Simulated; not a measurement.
# H8O2Si3: molecular dynamics, part 2 of 2

Purpose: to follow the molecule's vibrations and see whether its bonds hold. The start is relaxed first. Runs: 150 steps of 0.5 fs at constant energy (fourth-order Milne integrator), with velocities drawn for 1500 K; 150 steps of 1 fs under a Nosé-Hoover thermostat at 1000 K. SMILES of the start: [SiH3]O[SiH2]O[SiH3].

RKS B3LYP-D4/6-31G. Earlier steps stand in the parts before.

## Step 7: Run 2

150 steps of 1 fs under a Nosé-Hoover thermostat at 1000 K, from the relaxed start.

File input.yaml:

```yaml
crystal:
  periodic: [false, false, false]
  atoms:
    - { symbol: Si, position_ang: [0.043147, -0.148656, -0.085667] }
    - { symbol: O, position_ang: [-0.428456, -0.470587, 1.497222] }
    - { symbol: Si, position_ang: [-1.318371, -0.571911, 2.935654] }
    - { symbol: H, position_ang: [-2.481971, -1.510174, 2.766654] }
    - { symbol: H, position_ang: [-0.423199, -1.081397, 4.026782] }
    - { symbol: H, position_ang: [-1.845918, 0.784004, 3.319606] }
    - { symbol: H, position_ang: [1.273591, 0.707949, -0.045133] }
    - { symbol: O, position_ang: [-1.157347, 0.68204, -0.922523] }
    - { symbol: Si, position_ang: [-2.547925, 1.556609, -1.336347] }
    - { symbol: H, position_ang: [-3.688564, 1.180491, -0.429084] }
    - { symbol: H, position_ang: [-2.29166, 3.032456, -1.202804] }
    - { symbol: H, position_ang: [-2.92162, 1.245414, -2.756347] }
    - { symbol: H, position_ang: [0.281795, -1.454037, -0.783014] }
basis:
  gaussian: { orbitals: "6-31G" }
hamiltonian:
  xc: b3lyp
  dispersion: d4
md:
  timestep: 1.0
  n_steps: 150
  ensemble: nvt_nose_hoover
  temperature: 1000.0
  initial_velocities: maxwell_boltzmann
  seed: 27765
  nose_hoover: { tau: 50.0, chain_length: 1 }
```

On the command line:

```
dft run input.yaml --threads 1 --pin off --max-ram 2048MiB --backend cpu --events-out ev --progress --plain --runs-dir out
```

The log of the run, cut to the lines that bear on the results:

```text
Warning: RAYON_NUM_THREADS=1 ignored (pool sized by the plan → 1); use --threads N
[...]
Functional definition: B3LYP
[...]
896 factors; integrals over basis functions are off by at most 1.7e-4 eV
[...]
mean field -27856.42646485 eV, -1023.7047908191 hartree, gradient 1.8e-5 eV, S^2 0.000000; 0 other end points of the search recorded, 0 dependent functions left out
[...]
reference -27856.42679629 eV, -1023.7048029995 hartree; 33, 33 occupied and 40, 40 virtual orbitals, 896 factors
md step     0: t =     0.00 fs  T =  1000.0 K  F+E_penalty+E_count = -27856.89532819 eV  E_kin = 1.421860 eV  conserved = -27855.47346820 eV  (25 SCF iters)
[...]
md step    18: t =    18.00 fs  T =   801.3 K  F+E_penalty+E_count = -27856.56037845 eV  E_kin = 1.139299 eV  conserved = -27855.46519973 eV  (30 SCF iters, 3 dispersion substeps)
[...]
md step    36: t =    36.00 fs  T =   686.3 K  F+E_penalty+E_count = -27856.25377569 eV  E_kin = 0.975815 eV  conserved = -27855.46255523 eV  (29 SCF iters, 3 dispersion substeps)
[...]
md step    54: t =    54.00 fs  T =   945.6 K  F+E_penalty+E_count = -27856.37605258 eV  E_kin = 1.344451 eV  conserved = -27855.46743464 eV  (27 SCF iters, 3 dispersion substeps)
[...]
md step    72: t =    72.00 fs  T =  1159.4 K  F+E_penalty+E_count = -27856.31651810 eV  E_kin = 1.648559 eV  conserved = -27855.46501648 eV  (29 SCF iters, 5 dispersion substeps)
md step    73: t =    73.00 fs  T =  1072.1 K  F+E_penalty+E_count = -27856.16254124 eV  E_kin = 1.524337 eV  conserved = -27855.46302934 eV  (27 SCF iters, 5 dispersion substeps)
md step    74: t =    74.00 fs  T =   955.6 K  F+E_penalty+E_count = -27855.96928220 eV  E_kin = 1.358800 eV  conserved = -27855.46046103 eV  (30 SCF iters, 5 dispersion substeps)
```

## Step 8: More of the same log: dynamics from the start

The log, continued, cut to the lines that bear on the results:

```text
md step    75: t =    75.00 fs  T =   835.6 K  F+E_penalty+E_count = -27855.77354677 eV  E_kin = 1.188083 eV  conserved = -27855.45770611 eV  (29 SCF iters, 5 dispersion substeps)
[...]
md step    94: t =    94.00 fs  T =   936.3 K  F+E_penalty+E_count = -27855.42758358 eV  E_kin = 1.331227 eV  conserved = -27855.45341519 eV  (30 SCF iters, 5 dispersion substeps)
[...]
md step   113: t =   113.00 fs  T =   905.0 K  F+E_penalty+E_count = -27854.85450652 eV  E_kin = 1.286741 eV  conserved = -27855.45463053 eV  (30 SCF iters, 5 dispersion substeps)
[...]
md step   132: t =   132.00 fs  T =  1206.3 K  F+E_penalty+E_count = -27854.82309117 eV  E_kin = 1.715172 eV  conserved = -27855.44877560 eV  (30 SCF iters, 5 dispersion substeps)
[...]
Atom 3 at    -2.787683     0.039710     2.017169 Å, force     0.035919     0.418417    -1.154918 eV/Å
Atom 4 at    -2.180532    -1.872558     2.869394 Å, force     0.537027    -0.614200     0.020270 eV/Å
Atom 5 at    -1.554129     0.211311     3.776293 Å, force     1.093378    -0.154841    -0.208441 eV/Å
Atom 6 at     1.243143     1.279192     0.012819 Å, force    -0.462694    -0.397160     1.352625 eV/Å
Atom 7 at    -1.143750     0.780899    -0.575185 Å, force    -1.544303     0.455293     0.065665 eV/Å
Atom 8 at    -2.629226     1.416333    -1.186504 Å, force     2.851221     3.482836     2.187082 eV/Å
Atom 9 at    -3.234705     0.273240    -1.565993 Å, force    -2.330485    -2.674640    -1.071529 eV/Å
Atom 10 at    -3.257093     2.386382    -0.077366 Å, force     0.179468    -1.060006    -0.956711 eV/Å
Atom 11 at    -2.175338     2.317183    -2.300509 Å, force    -0.358794    -0.056119    -0.185998 eV/Å
Atom 12 at     0.928771    -0.530187    -1.171741 Å, force    -0.607751    -0.988805     0.979513 eV/Å
Dipole moment:    -0.320322     0.171838    -0.240887 e Å
```

It took 13 min on 1 thread of Arm Neoverse V2, shared host; peak memory 0.14 GiB.

## Step 9: The trajectory

The trajectory, every 6 steps (energies from step 0):

| time (fs) | T (K) | potential energy change (meV/atom) | conserved energy change (meV/atom) |
| --- | --- | --- | --- |
| 0.0 | 1000 | 0.0 | 0.00 |
| 6.0 | 455 | 60.4 | 0.64 |
| 12.0 | 417 | 65.6 | 1.02 |
| 18.0 | 801 | 25.8 | 0.64 |
| 24.0 | 520 | 59.4 | 0.70 |
| 30.0 | 691 | 43.3 | 0.59 |
| 36.0 | 686 | 49.4 | 0.84 |
| 42.0 | 417 | 83.5 | 1.05 |
| 48.0 | 935 | 31.6 | 0.18 |
| 54.0 | 946 | 39.9 | 0.46 |
| 60.0 | 438 | 103.2 | 1.37 |
| 66.0 | 936 | 56.4 | 0.89 |
| 72.0 | 1159 | 44.5 | 0.65 |
| 78.0 | 706 | 104.9 | 1.28 |
| 84.0 | 988 | 84.0 | 1.24 |
| 90.0 | 1175 | 78.4 | 1.17 |
| 96.0 | 1005 | 108.8 | 1.18 |
| 102.0 | 1442 | 74.3 | 0.93 |
| 108.0 | 1296 | 105.7 | 1.11 |
| 114.0 | 949 | 153.6 | 1.39 |
| 120.0 | 1807 | 72.1 | 1.02 |
| 126.0 | 1551 | 114.0 | 1.60 |
| 132.0 | 1206 | 159.4 | 1.90 |
| 138.0 | 1813 | 99.7 | 1.61 |
| 144.0 | 1559 | 132.3 | 1.94 |
| 150.0 | 1477 | 142.4 | 2.37 |

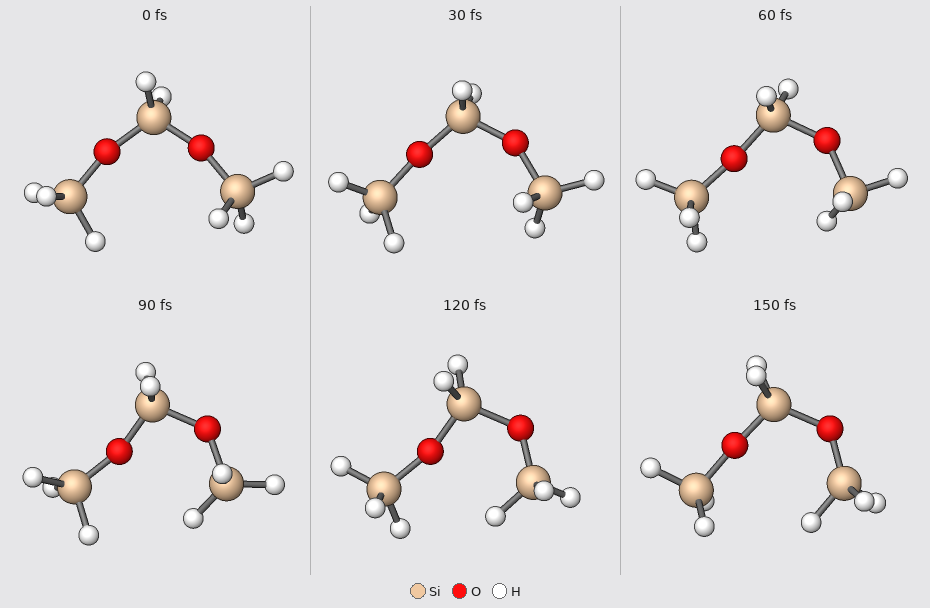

Six frames of the run, seen from a chosen angle. Sticks join atoms within a bonding distance in each frame.

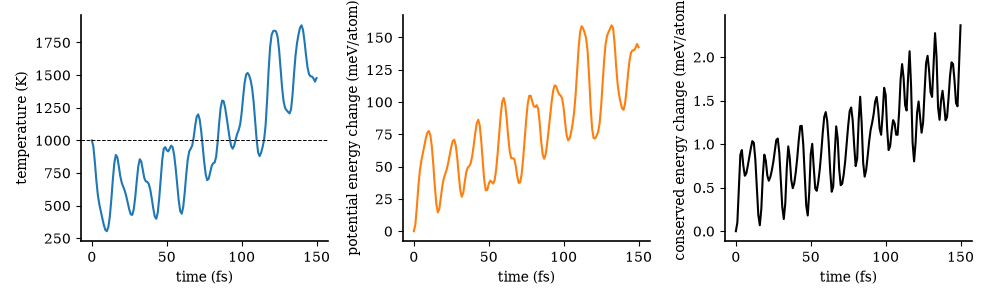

Time series of the run, each on its own scale. The dashed line is the set temperature.

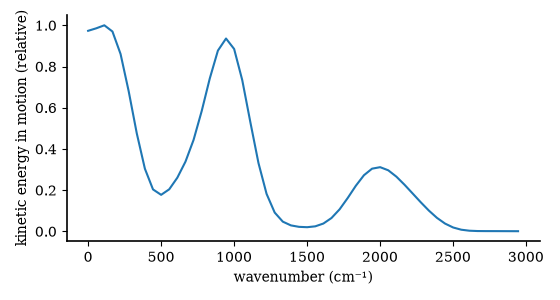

Power spectrum of the mass-weighted velocities; a run of 150 fs resolves no finer than about 440 cm⁻¹.

Maxima of the velocity power spectrum (cm⁻¹, relative height; resolution about 440 cm⁻¹): 950 (94), 2000 (31).

## Step 10: Positions and forces

Positions (Å) and forces (eV/Å):

```xyz
13
time_fs=19.0 T=725 dE=0.4534
Si    0.063   -0.107   -0.085   -0.074    0.579    1.180
O    -0.332   -0.587    1.528    0.111    0.835   -0.907
Si   -1.360   -0.545    2.894    0.126   -0.352   -0.216
H    -2.589   -1.355    2.431    0.237    0.433    0.569
H    -0.525   -1.274    3.941   -0.509    0.231   -0.018
H    -1.716    0.888    3.365    0.059   -0.649   -0.212
H     1.220    0.931    0.007   -0.587   -0.640   -0.196
O    -1.224    0.666   -0.889    1.746   -1.307    0.596
Si   -2.543    1.548   -1.323   -0.138    1.499   -2.551
H    -3.406    1.652   -0.227   -1.379    0.215    1.781
H    -2.100    3.010   -1.733   -0.299   -1.020    0.161
H    -3.375    0.911   -2.460    0.555    0.220    0.353
H     0.379   -1.428   -0.670    0.151   -0.044   -0.538
13
time_fs=38.0 T=667 dE=0.6865
Si    0.096   -0.095   -0.036    1.764    1.010   -1.737
O    -0.261   -0.611    1.512   -0.663   -0.816    0.888
Si   -1.375   -0.553    2.817   -0.980    1.211    1.039
H    -2.854   -0.959    2.645    0.650   -0.112   -0.623
H    -1.051   -1.292    4.115    0.533    0.052   -0.649
H    -1.524    0.957    3.176    0.232   -0.713   -0.132
H     1.274    0.963    0.053   -0.854   -0.656    0.233
O    -1.212    0.577   -0.829   -1.831    1.418   -0.123
Si   -2.600    1.585   -1.311    2.200   -1.002   -0.648
H    -3.212    2.306   -0.150   -0.100   -0.035    0.015
H    -2.067    2.589   -2.394   -0.448   -0.503    0.767
H    -3.449    0.541   -1.983   -0.357    0.349    0.128
H     0.565   -1.107   -1.087   -0.148   -0.205    0.843
13
time_fs=56.0 T=782 dE=0.7927
Si    0.145   -0.051   -0.044   -0.839   -0.383    1.226
O    -0.251   -0.715    1.510    0.386    0.932   -1.036
Si   -1.415   -0.501    2.762    0.838   -0.248   -0.682
H    -2.674   -0.893    2.010   -0.238    0.263    0.759
H    -0.816   -1.534    3.664   -0.627    0.045    0.562
H    -1.343    0.913    3.368   -0.363   -0.507   -0.153
H     1.105    1.142    0.239   -0.349   -0.648   -0.577
O    -1.311    0.606   -0.728    1.771   -1.263    0.333
Si   -2.569    1.527   -1.304   -0.885    2.427    1.312
H    -2.778    2.780   -0.278    0.268   -1.099   -0.908
H    -2.275    2.147   -2.616    0.172   -0.057   -0.440
H    -3.932    0.928   -1.327    0.004   -0.560   -0.073
H     0.661   -1.375   -0.664   -0.138    1.098   -0.323
13
time_fs=75.0 T=836 dE=1.1218
Si    0.127   -0.005   -0.012    0.878   -0.255   -2.023
O    -0.225   -0.727    1.462    0.056   -0.271    0.621
Si   -1.418   -0.503    2.664   -1.064    0.068    0.681
H    -2.849   -0.463    2.305   -0.401   -0.187   -1.037
H    -1.542   -1.493    3.746    0.789   -0.704    0.170
H    -1.416    0.785    3.369    0.767    0.779    0.158
H     1.072    1.122   -0.016    0.365    0.613    0.792
O    -1.313    0.544   -0.609   -0.736    0.579   -0.232
Si   -2.550    1.518   -1.265    1.617    0.963    1.205
H    -2.108    3.119   -0.952   -0.914   -1.817   -0.399
H    -2.574    1.197   -2.680   -0.138    0.209   -1.084
H    -3.723    0.892   -0.638   -0.809    0.452    0.275
H     0.775   -0.831   -1.141   -0.411   -0.429    0.874
13
time_fs=94.0 T=936 dE=1.4677
Si    0.179    0.049   -0.031   -1.071   -2.228    2.251
O    -0.173   -0.765    1.441   -0.753   -0.350    0.226
Si   -1.499   -0.487    2.617    2.785   -1.252   -1.919
H    -2.653   -0.237    1.745   -0.914    0.093    0.368
H    -1.304   -1.725    3.416   -0.778   -0.111    0.369
H    -0.836    0.615    3.269   -0.382    1.267    1.077
H     0.938    1.094    0.556    1.315    1.661   -0.409
O    -1.338    0.539   -0.509   -0.782    1.028   -1.063
Si   -2.544    1.466   -1.230   -0.920    2.517   -0.648
H    -2.146    2.938   -1.851    0.253   -1.525    0.484
H    -3.202    0.775   -2.405    0.109   -0.184    0.358
H    -3.592    2.066   -0.240    0.490   -0.920   -0.215
H     0.658   -1.034   -0.879    0.649    0.003   -0.879
13
time_fs=112.0 T=879 dE=2.0629
Si    0.233    0.053    0.048   -2.623    0.509   -1.332
O    -0.188   -0.857    1.455    1.328    1.089   -0.451
Si   -1.448   -0.481    2.521   -3.640   -1.633    0.954
H    -2.818   -0.113    1.985    0.391    0.026   -0.877
H    -1.949   -1.746    3.202    0.787   -0.078   -0.159
H    -1.615    0.462    3.615    1.411    1.067    0.739
H     1.029    1.244   -0.156    0.633    1.352    1.237
O    -1.343    0.619   -0.469    1.318   -0.895    0.597
Si   -2.610    1.478   -1.245    0.404   -0.977    0.647
H    -1.753    1.833   -2.524   -1.333    0.274    0.431
H    -3.912    0.495   -1.386    1.254    1.105   -0.218
H    -2.962    2.571   -0.181   -0.008   -0.232   -1.032
H     1.028   -0.689   -0.898    0.077   -1.606   -0.535
13
time_fs=131.0 T=1218 dE=2.0373
Si    0.214    0.100    0.032    0.292   -1.424    2.122
O    -0.070   -0.800    1.464   -1.883   -0.673    0.426
Si   -1.575   -0.540    2.507    3.366   -0.132   -1.446
H    -2.470    0.161    1.500   -0.466   -0.300    0.909
H    -1.828   -1.890    3.124   -0.542    0.287   -0.017
H    -0.650    0.319    3.341   -1.179    0.346    0.820
H     1.031    1.130    0.799    0.346    0.401   -1.349
O    -1.269    0.676   -0.463   -0.670    0.891   -1.432
Si   -2.585    1.435   -1.223   -1.415    0.986    1.780
H    -3.076    1.157   -2.565    0.278   -0.833   -0.995
H    -3.866    0.964   -0.303    1.310    0.802   -0.791
H    -2.359    2.995   -1.391   -0.073   -1.007    0.595
H     0.602   -1.035   -0.865    0.636    0.655   -0.623
13
time_fs=150.0 T=1477 dE=1.8512
Si    0.216    0.106    0.055    2.021    0.530   -1.405
O    -0.184   -0.802    1.525    1.797    1.035   -2.291
Si   -1.524   -0.597    2.480   -3.211    0.024    2.669
H    -2.788    0.040    2.017    0.036    0.418   -1.155
H    -2.180   -1.873    2.869    0.537   -0.614    0.020
H    -1.554    0.211    3.776    1.093   -0.155   -0.208
H     1.243    1.279    0.013   -0.463   -0.397    1.353
O    -1.144    0.781   -0.575   -1.544    0.455    0.066
Si   -2.629    1.416   -1.187    2.851    3.483    2.187
H    -3.235    0.273   -1.566   -2.330   -2.675   -1.071
H    -3.257    2.386   -0.077    0.179   -1.060   -0.957
H    -2.175    2.317   -2.300   -0.359   -0.056   -0.186
H     0.929   -0.530   -1.172   -0.608   -0.989    0.980
```

Reading of run 2. Against a set 1000 K the second half averages 1297 K, going from 836 to 1477 K over that half. The conserved energy strays from its start by at most 2.37 meV/atom, 2.2 % of the mean kinetic energy, fair for a step of 1 fs. The bonding pattern survives the run.

## Step 11: Outcome

The summary covers parts 1 to 2.

| quantity | value |
| --- | --- |
| relaxation of the start | 10 moves, 0.634 eV lower |
| run 1: length | 150 steps of 0.5 fs |
| run 1: temperature, first and last step | 1500 and 839 K |
| run 1: temperature, second half | mean 787 K, from 458 to 1140 K |
| run 1: potential energy, second half | +78 meV/atom from this run's first step |
| run 1: largest change of the total energy | 0.05 meV/atom |
| run 1: bonds formed or broken | 0 |
| run 2: length | 150 steps of 1 fs |
| run 2: temperature, first and last step | 1000 and 1477 K |
| run 2: temperature, second half | mean 1297 K, from 695 to 1882 K |
| run 2: potential energy, second half | +109 meV/atom from this run's first step |
| run 2: largest change of the conserved energy | 2.37 meV/atom |
| run 2: bonds formed or broken | 0 |

Mean temperatures of the second halves: 787 K, 1297 K. No bond formed or broke in any run. A run of 150 fs with 13 atoms shows the motion but fixes no equilibrium value. The nuclei move classically, without zero-point motion, which matters most for hydrogen. The basis is very small, so the numbers are rough.
